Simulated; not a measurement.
**YbSn$_{3}$: single-point calculation**

YbSn$_{3}$ (Pm-3m, 4 atoms in the cell), computed with DFT PBE, scalar-relativistic, plane waves, PAW, no spin polarisation.

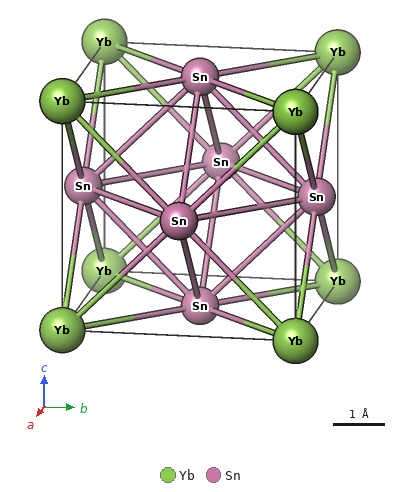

**Figure 1.** The input geometry (ball-and-stick view of the cell of the calculation, seen slightly off an axis). Near neighbours in the crystal (not all of them lie inside the picture): Yb has 12 Sn at 3.31 Å; Sn has 8 Sn at 3.31 Å and 4 Yb at 3.31 Å.

### The input
```yaml
crystal:
  lattice:
    - [4.6829987842, 0.0, 0.0]
    - [0.0, 4.6829987842, 0.0]
    - [0.0, 0.0, 4.6829987842]
  atoms:
    - { symbol: Yb, position: [0.0, 0.0, 0.0] }
    - { symbol: Sn, position: [0.0, 0.5, 0.5] }
    - { symbol: Sn, position: [0.5, 0.5, 0.0] }
    - { symbol: Sn, position: [0.5, 0.0, 0.5] }
basis:
  ecutwfc: 420
  ecutrho_ratio: 4
kpoints:
  mp_grid: { grid: [8, 8, 8] }
hamiltonian:
  xc: pbe
scf:
  occupations: { method: gaussian, width: 0.05 }
output:
  forces: true
  stress: true
  eigenvalues: true
```

Run as:
```bash
dft run input.yaml --threads 8 --pin off --max-ram 15360MiB --backend cpu --events-out ev --progress --plain --runs-dir out
```

### Output
```
Engine: dft, aarch64-unknown-linux-gnu
Pseudopotentials: kind: paw
Pseudopotential: Yb, paw, valence charge 24, recommended cutoff 420 eV (normal), Yb.paw
Pseudopotential: Sn, paw, valence charge 14, recommended cutoff 420 eV (normal), Sn.paw
Functional definition: PBE
  parameter kappa = 0.804
  parameter beta = 0.06672455060314922
  exchange = pbe_x(kappa = kappa, mu = beta*pi^2/3)
  correlation = pbe_c(beta = beta)
Crystal: 4 atoms, lattice volume = 102.700 Å³
Basis set: ecut = 420 eV, 2007 PW (Γ), exchange–correlation on 64×64×64 points (8 copies of the dense FFT grid, shifted against one another)
Bands: 40, of which v1, the nominal top of the filled ones, is band 33 counted from 1 (32 counted from 0)
Symmetry: 48 space group operations
Space group: Pm-3m (ITA 221), of the structure as read, at distance tolerance 4.7e-5 Å
k-points: 35 of 512
Non-local potential: Yb, projectors of the file, l = 0: 3, l = 1: 2, l = 2: 2, l = 3: 3
Non-local potential: Sn, projectors of the file, l = 0: 2, l = 1: 2, l = 2: 2, l = 3: 2
PAW form: soft (Blöchl's): semilocal exchange-correlation on the pseudo side does not see the compensation charge
PAW one-centre angular grid: Yb, 590 points (default); XC on 64 Gauss nodes
PAW one-centre angular grid: Sn, 590 points (default); XC on 64 Gauss nodes
Initial density: superposition of atomic densities (neutral atoms: chi_scale 0, normalization atom), corrected by the library's trained network
Initial wavefunctions: pseudopotential atomic-orbital guess
Functional: x = pbe(κ = 0.804, μ = 0.2195149727645171), c = pbe(β = 0.06672455060314922)
SCF iter   1: F=—  HF=-31869.339328 eV  |F-HF|=—  |Δ(HF+E_count)|=         —  Δρ=1.81e-3  dr2=5.24e-3  ethr=1.77e-3  ⟨swp⟩=7.3  Hψ=6018  notcnv=0  defer=2
preconditioner: auto → Resta (q_TF=auto, 2.534 Å⁻¹)  ε∞=4.3  [insulator: Δε(μ)=0.072 eV  Ē_g=16.079 eV  σ=0.050 eV  W_gap=0.69  n_scr=26 (ndim 8)  ℏωp=29.3 eV  f_vac=0.000  D(μ)=1.00/eV (n_scr^D=0)  ε∞_Penn≈4.3]
SCF iter   2: F=—  HF=-31869.337064 eV  |F-HF|=—  |Δ(HF+E_count)|=   2.26e-3  Δρ=1.28e-3  dr2=2.51e-3  ethr=7.94e-6  ⟨swp⟩=2.0  Hψ=2778  notcnv=0  defer=23
SCF iter   3: F=—  HF=-31869.336487 eV  |F-HF|=—  |Δ(HF+E_count)|=   5.77e-4  Δρ=3.86e-4  dr2=1.26e-4  ethr=3.80e-6  ⟨swp⟩=1.9  Hψ=1487  notcnv=0  defer=9
automatic band count: iteration 3 solves 39 bands in place of 40: the levels show a gap, and the empty bands left out lie too high to hold charge; the band table lists the bands solved (type scf.n_extra_bands for more)
SCF iter   4: F=—  HF=-31869.336493 eV  |F-HF|=—  |Δ(HF+E_count)|=   5.87e-6  Δρ=1.84e-4  dr2=3.25e-5  ethr=1.91e-7  ⟨swp⟩=2.1  Hψ=2296  notcnv=0  defer=9
SCF iter   5: F=—  HF=-31869.336482 eV  |F-HF|=—  |Δ(HF+E_count)|=   1.08e-5  Δρ=4.54e-5  dr2=2.17e-6  ethr=4.92e-8  ⟨swp⟩=1.2  Hψ=1341  notcnv=0  defer=9
SCF iter   6: F=—  HF=-31869.336482 eV  |F-HF|=—  |Δ(HF+E_count)|=   2.18e-7  Δρ=1.60e-5  dr2=3.07e-7  ethr=3.29e-9  ⟨swp⟩=2.0  Hψ=2366  notcnv=0  defer=9
SCF iter   7: F=-31869.336482 eV  HF=-31869.336482 eV  |F-HF|=1.41e-7  |Δ(HF+E_count)|=   2.42e-8  Δρ=8.84e-6  dr2=8.28e-8  ethr=1.52e-10  ⟨swp⟩=8.9  Hψ=7236  notcnv=0
SCF 1 converged in 7 iterations: F = -31869.336482 eV  dr2 = 8.28e-8
  greatest PAW one-centre occupation: 0.996 electrons in one spin orbital (limit 2), on the Yb atom at site 0 (counted from 0), in its partial waves of l = 0
SCF converged after 7 iterations
Free energy (F): -31869.336482 eV
Harris-Foulkes:  -31869.336482 eV  (|F-HF|=1.41e-7)
Internal energy: -31869.335334 eV  (E = F + TS)
E sigma→0 (E₀):  -31869.335908 eV
Entropy (-TS):   -0.001148 eV (-0.287 meV/atom)
Fermi energy:    12.677478 eV
--- Per-component energies (eV) ---
  E_band       = -121.586631
  E_kinetic    = 919.431435
  E_local      = -8403.317557  (includes V_loc(G=0)·N_el)
  E_nonlocal   = 447.595690
  E_hartree    = 4176.667335
  E_xc         = -1314.416396
  E_vxc        = -496.045893  (∫ρ·V_xc dr)
  E_paw        = -19759.002828  (= ΣΔE_a)
  E_vpaw       = -942.609119  (= ΣTr[D̂ρ^β])
  E_aug_tail   = 0.000001  (compensation charges beyond the density's cutoff)
  E_ewald      = -7936.293015
  E_smearing   = -0.001148  (= −TS)
  E_closure    = 0.000000  (closes the sum)
  Σ components = -31869.336482   (vs F -31869.336482, Δ=0.00e0)
--- Forces (eV/Å), atoms counted from 1 ---
  atom   1  Yb    -0.00000000     0.00000000     0.00000000
  atom   2  Sn     0.00000000    -0.00000000    -0.00000000
  atom   3  Sn     0.00000000     0.00000000     0.00000000
  atom   4  Sn     0.00000000    -0.00000000    -0.00000000
  max |Σ_I F_I| component: 8.48e-29 eV/Å
--- Stress (GPa, compression-positive) ---
        1.436548      -0.000000       0.000000
       -0.000000       1.436548       0.000000
       -0.000000       0.000000       1.436548
  P = ⅓ Tr σ = 1.4365 GPa (14.365 kbar)
--- Band table (eV; the first three rows and the last of 35) ---
  k-point 0: bands = ["-38.9103", "-11.2804", "-11.2804", "-11.2804", "-8.8621", "-8.8621", "-8.8621", "-8.8592", "-8.7350", "-8.7350", "-8.6892", "-8.6892", "-8.6892", "-8.6872", "-8.6872", "-8.5891", "-8.5891", "-8.5891", "-8.5756", "1.8895", "7.6561", "7.6561", "9.7286", "9.7286", "9.7286", "12.0730", "12.0730", "12.0730", "12.1540", "12.2250", "12.2250", "12.2250", "13.8676", "14.9515", "14.9515", "14.9515", "15.3242", "15.3242", "15.3242"]
  k-point 1: bands = ["-38.9103", "-11.2849", "-11.2816", "-11.2816", "-8.8607", "-8.8522", "-8.8521", "-8.8521", "-8.7338", "-8.7294", "-8.6919", "-8.6905", "-8.6874", "-8.6874", "-8.6870", "-8.5997", "-8.5997", "-8.5891", "-8.5804", "2.0049", "7.0227", "7.7269", "9.7940", "9.7940", "10.2392", "12.0590", "12.0701", "12.0701", "12.1532", "12.2210", "12.2210", "12.2235", "13.8459", "14.1384", "14.1384", "14.2980", "15.3568", "15.7972", "16.3346"]
  k-point 2: bands = ["-38.9102", "-11.2958", "-11.2845", "-11.2845", "-8.8575", "-8.8332", "-8.8236", "-8.8236", "-8.7311", "-8.7142", "-8.7052", "-8.6937", "-8.6865", "-8.6835", "-8.6835", "-8.6291", "-8.6291", "-8.5940", "-8.5891", "2.3447", "5.9129", "7.9212", "9.9690", "9.9690", "11.0751", "11.9664", "12.0532", "12.0532", "12.1514", "12.2071", "12.2071", "12.2257", "12.7319", "13.3970", "13.3970", "15.2448", "15.4400", "15.5549", "16.6286"]
  k-point 34: bands = ["-38.9098", "-11.2959", "-11.2959", "-11.2959", "-8.8034", "-8.8034", "-8.8034", "-8.7692", "-8.7685", "-8.7685", "-8.7685", "-8.6997", "-8.6997", "-8.6997", "-8.6654", "-8.6654", "-8.5904", "-8.5904", "-8.5904", "5.6299", "5.6299", "5.6299", "7.7444", "9.1764", "9.1764", "9.1764", "12.1498", "12.1498", "12.1498", "12.1720", "12.1720", "12.1720", "12.1827", "13.0829", "16.8830", "16.8830", "17.6512", "17.6512", "17.6512"]
```

### Results in brief

| quantity | value |
| --- | --- |
| outcome | converged |
| space group (tolerance 0.01 Å) | Pm-3m (221) |
| electrons treated | 66 |
| free energy | −31869.3365 eV |
| Fermi energy | 12.677 eV |
| gap on the k-point mesh | none (metallic) |
| pressure | 1.44 GPa |
| largest force (length of the vector) | under 0.001 eV/Å |
| hardware | 8 threads of Arm Neoverse V1, 24 GiB of memory available, shared host |
| wall time | 1.4 s (CPU time 9.2 s) |
| peak memory | 0.57 GiB |
